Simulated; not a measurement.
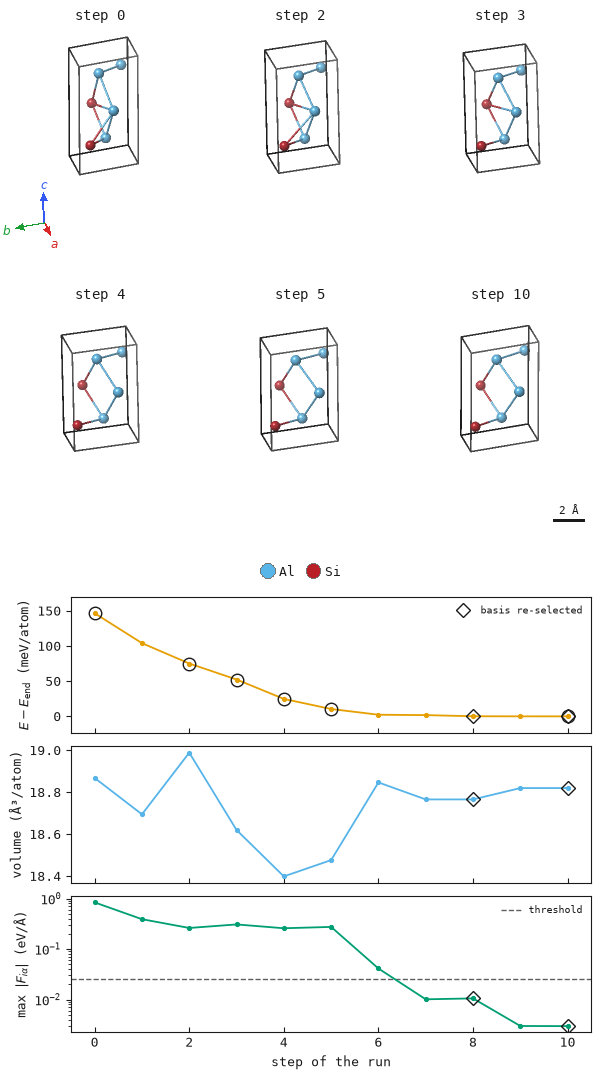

Frames of a relaxation of a crystal of Al2Si (a generated structure, set up in P1) (coarse preliminary run), marked on the history of the run. A ball-and-stick model of the cell of the calculation, reduced to other axes, seen from a free direction. Lengths and directions refer to the drawn axes.

Method: DFT PBE, scalar-relativistic, plane waves, PAW.

The input:
```yaml
crystal:
  lattice:
    - [-0.0664365589, 3.0987532088, 3.1330679281]
    - [2.9883975315, 2.9472003765, 0.0851162734]
    - [-3.2276676987, 6.0485546469, -2.9176795985]
  atoms:
    - { symbol: Al, position: [0.1016422618, 0.125724215, 0.6308680648] }
    - { symbol: Al, position: [0.6529863016, 0.6283212917, 0.1337260599] }
    - { symbol: Al, position: [0.7375359498, 0.7442283626, 0.7486978918] }
    - { symbol: Al, position: [0.2300784142, 0.2793713681, 0.2373064048] }
    - { symbol: Si, position: [0.4251303416, 0.351900923, 0.8717720179] }
    - { symbol: Si, position: [0.8526267311, 0.8704538396, 0.3776295609] }
basis:
  ecutwfc: 420
kpoints:
  mp_grid: { grid: [6, 6, 6] }
hamiltonian:
  xc: pbe
scf:
  occupations: { method: gaussian, width: 0.2 }
  lower_state_search: "off"
output:
  forces: true
  stress: true
  eigenvalues: true
relax:
  adjacent_minimum: "off"
  f_tol: 0.025
  max_steps: 60
  cell: { stress_tol: 0.25 }
```

Launched with:
```bash
dft run input.yaml --threads 1 --pin off --max-ram 2048MiB --backend cpu --events-out ev --progress --plain --runs-dir out
```

Describe the path.

Answer. Si5 moves most relative to the cell: 0.62 Å roughly along [1 2 0]. Largest moves by element: Si 0.62 Å, Al 0.52 Å. The volume changes by −0.3 %, with a 4.198 → 3.942 Å (−6.1 %), b 4.318 → 4.782 Å (+10.7 %), c 7.437 → 6.824 Å (−8.2 %), α 105.1° → 104.1°, β 92.3° → 90.0°, γ 117.7° → 114.3°. Among the contacts that change: Al1–Si5 2.804 → 3.751 Å, Al1–Si6 3.057 → 3.681 Å, Al2–Si5 3.160 → 2.594 Å, Al1–Si5 (another image) 3.146 → 2.587 Å. Bond angles that change, for instance: Al3–Si5–Al3 115.2° → 94.4°, Al3–Si5–Al4 113.2° → 92.9°, Al3–Al1–Al3 109.8° → 91.4°. The space group, which depends on the tolerance, stays P1 (No. 1). After 8 accepted moves (10 points after the start) the energy has fallen by 147 meV per atom. The largest force component goes from 0.84 to 0.003 eV/Å. The pressure goes from 2.01 to −0.03 GPa. The SCF was repeated twice at an unchanged geometry on a basis and grid sized afresh for the cell, which shifted the energy by 1.6 meV per atom at most. The run took 3.9 min on 1 thread of Arm Neoverse V2 (shared host), peak memory 0.46 GiB. Energy changes below include the shifts from bases selected anew. From step 0 to 2: Si5 moves most (0.32 Å), volume +0.6 %, energy −71.4 meV per atom. From step 2 to 3: Si5 moves most (0.14 Å), volume −1.9 %, energy −22.8 meV per atom. From step 3 to 4: Al1 moves most (0.16 Å), volume −1.2 %, energy −27.6 meV per atom. From step 4 to 5: Al and Si atoms move most (0.09 Å), volume +0.4 %, energy −14.3 meV per atom. From step 5 to 10: Si6 moves most (0.08 Å), volume +1.9 %, energy −10.4 meV per atom.

| step | E − E(0), meV/atom | largest force component, eV/Å | pressure, GPa | volume, Å³/atom | note |
| --- | --- | --- | --- | --- | --- |
| 0 | 0.00 | 0.8402 | 2.01 | 18.868 |  |
| 1 | -42.52 | 0.3910 | 1.49 | 18.695 |  |
| 2 | -71.45 | 0.2621 | -0.41 | 18.989 |  |
| 3 | -94.20 | 0.3078 | 0.41 | 18.620 |  |
| 4 | -121.81 | 0.2586 | 1.36 | 18.399 |  |
| 5 | -136.14 | 0.2750 | 1.48 | 18.476 |  |
| 6 | -144.28 | 0.0413 | -0.34 | 18.847 |  |
| 7 | -144.82 | 0.0101 | 0.06 | 18.766 |  |
| 8 | -146.44 | 0.0106 | 0.14 | 18.766 | same geometry, new basis |
| 9 | -146.57 | 0.0030 | -0.03 | 18.820 |  |
| 10 | -146.59 | 0.0030 | -0.03 | 18.820 | same geometry, new basis |
